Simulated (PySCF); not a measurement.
CH₁₂OSi₅

```xyz
19

O     0.9131   -1.6228    2.0502
Si    0.5726   -1.8682    0.4601
Si   -1.6104   -1.2261    0.0041
C    -1.8279    0.6417    0.3336
Si   -0.8731    1.8532   -0.7915
Si    1.4201    1.7056   -0.4544
Si    2.1908   -0.4952   -0.4790
H     0.4395   -2.0612    2.7510
H     0.7163   -3.3217    0.2276
H    -2.6536   -1.9137    0.7942
H    -1.9643   -1.4757   -1.4007
H    -1.5544    0.8457    1.3712
H    -2.8894    0.8795    0.2582
H    -1.4419    3.1909   -0.5472
H    -1.2475    1.5313   -2.1785
H     2.1069    2.5491   -1.4471
H     1.7701    2.3610    0.8192
H     2.3898   -0.9133   -1.8810
H     3.5336   -0.6507    0.1027
```

Geometry: GFN2-xTB.

All numbers below come from PBE0/pcSseg-1, SCF density, gas phase, non-relativistic in PySCF 2.14.0.

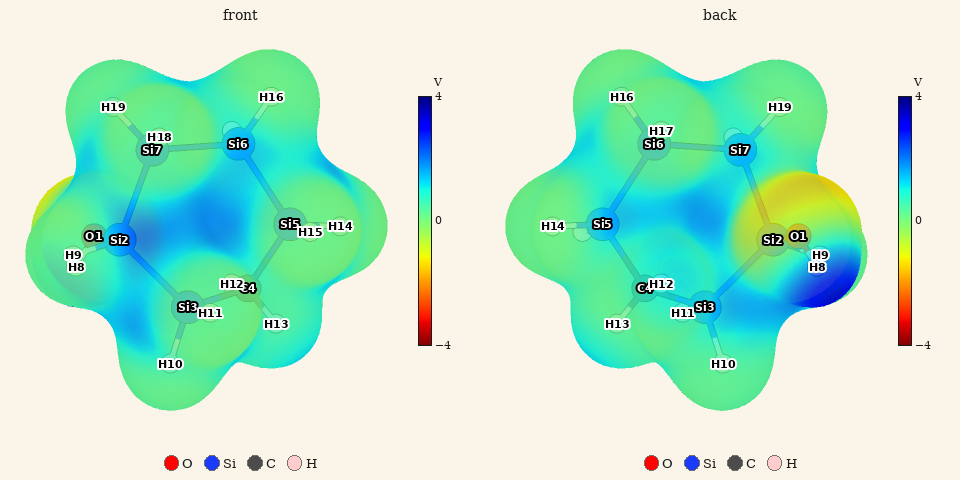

Figure 1. The electrostatic potential painted on the density surface at 0.004 e/bohr³, seen from the front and from behind; red is negative and blue positive.

Q: Where is the surface potential most negative and most positive?

A: The most negative region (about −1.5 V) lies over O1, the most positive (about +3.2 V) over H8. O1 is a likely acceptor of a hydrogen bond.

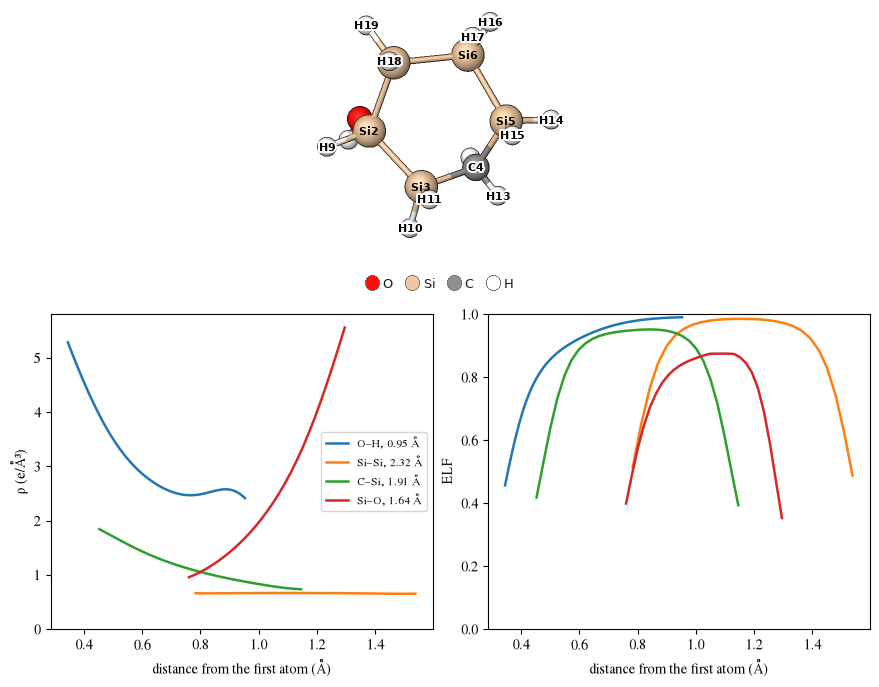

Figure 2. Electron density and ELF along straight lines between neighbouring atoms. The curves leave out the atomic cores. The structure is drawn too.

Q: What can be read from the curves?

A: O–H (0.95 Å): ρ at the midpoint is about 3.7 e/Å³; the ELF climbs to about 1 towards the hydrogen, as it does in any bond to H (a covalent bond by its length).
Si–Si (2.32 Å): the density is about 0.67 e/Å³ at the midpoint; the ELF peaks at about 1 between the atoms: a shared electron pair.
C–Si (1.91 Å): the density is about 0.87 e/Å³ at the midpoint; the ELF peaks at about 0.95 between the atoms; localised, covalent bonding.
Si–O (1.64 Å): ρ at the midpoint is about 1.1 e/Å³; the ELF peaks at about 0.85 between the atoms: a shared but strongly polarised pair.

Cost: the PBE0/pcSseg-1 NMR shielding run behind this (19 atoms in its input) took 59 s of wall time on one thread of Arm Neoverse V1, with a peak memory of 1 GiB. The host was shared, so the time is rough.
